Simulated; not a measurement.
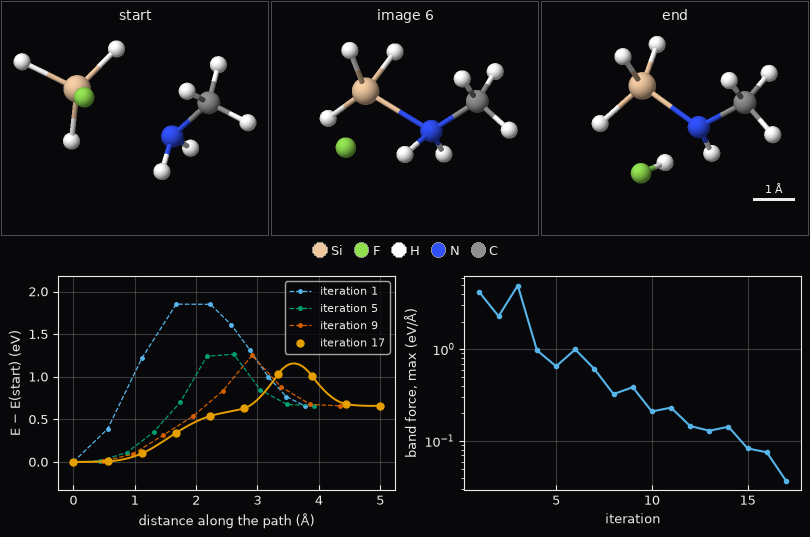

A nudged-elastic-band calculation for CH₈FNSi, made up of SiH$_{3}$F and CH5N. Images are numbered from 0 (start) to 9 (end). The plot follows the band through its iterations. A ball-and-stick model, seen at a tilt.

The calculation used RKS B3LYP-D4/def2-SVP. Set-up: 8 movable images; no climbing image; force threshold 0.05 eV/Å; iteration limit 60; starting path through a guess of the saddle point.

> Judge this run.

The run is converged, with reservations. The band converged in 17 iterations. The largest component of the band force went from 4.2 to 0.037 eV/Å. No image climbed, so unless symmetry puts the highest image on the saddle point, the true maximum along this path can be higher. The first iteration put the highest image at 1.85 eV. The highest point, image 6, lies 1.03 eV above the start and 0.37 eV above the end; the end is at +0.66 eV relative to the start.

Limits of the set-up: the start holds two separate molecules, 2.6 Å apart at their closest, whose relative position is a soft coordinate.

Cost: the B3LYP-D4/def2-SVP path search behind this (12 atoms in its input) took 4.4 min of wall time on 2 threads of Arm Neoverse V2, with a peak memory of 0.21 GiB. Command: `dft run input.yaml --threads 2 --pin off --max-ram 3072MiB --backend cpu --events-out ev --progress --plain --runs-dir out`. The host was shared, and the program was a development build.
